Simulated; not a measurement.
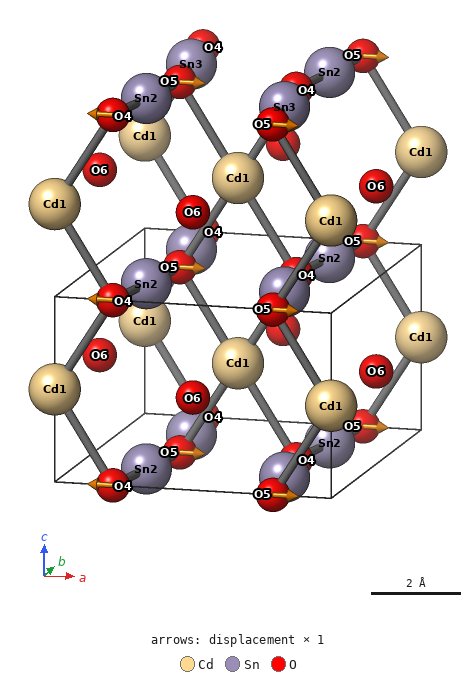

A relaxation of solid CdSn₂O₃ (a generated structure, set up in Cmmm) (coarse preliminary run). The starting structure is drawn; orange arrows show the displacements (the part carried along by the change of the cell is left out), at their true length.

The picture is a ball-and-stick view of the conventional cell (2 times the calculation's cell), repeated 1 × 1 × 2 with one cell outlined, seen slightly off an axis. Lengths and directions refer to the drawn axes.

The calculation used DFT PBE, scalar-relativistic, plane waves, PAW. (plane-wave cutoff 420 eV; k-point mesh 4 × 4 × 4; occupations gaussian; smearing width 0.1 eV; no spin polarisation; cell and atoms relaxed; force threshold 0.04 eV/Å; at most 70 steps)

Q: Atoms of which element are displaced furthest, and by how much?

A: Oxygen: up to 0.62 Å, against 0.00 Å for tin.

Q: Describe the change and its energy.

A: The energy falls by 467 meV per atom in 17 accepted moves (22 points after the start). The largest force component goes from 1.2 to 0.02 eV/Å. The pressure goes from 9.30 to 0.03 GPa. The line search rejected the trial step at point 8 of the run, counted from 0. The SCF was repeated 4 times at an unchanged geometry on a basis and grid sized afresh for the cell, which shifted the energy by 61.7 meV per atom at most. The largest moves relative to the cell, 0.62 Å, are those of O4 and O5. O5 goes along +a. Sn and Cd stay in place. Cell: a 6.519 → 10.020 Å (+53.7 %), b 7.600 → 7.807 Å (+2.7 %), c 4.305 → 3.201 Å (−25.7 %). Volume +17.4 %. Among the contacts that change: Cd1–O4 2.553 → 2.186 Å, Sn2–O4 1.917 → 2.200 Å. Bond angles that change, for instance: Sn2–O5–Sn3 164.6° → 125.0°, O4–Cd1–O4 115.0° → 94.1°, O4–Cd1–O5 65.0° → 85.9°. The space group stays Cmmm (No. 65). The run took 63 s on 1 thread of Intel(R) Xeon(R) 6975P-C (Granite Rapids), on a shared host, peak memory 0.51 GiB.
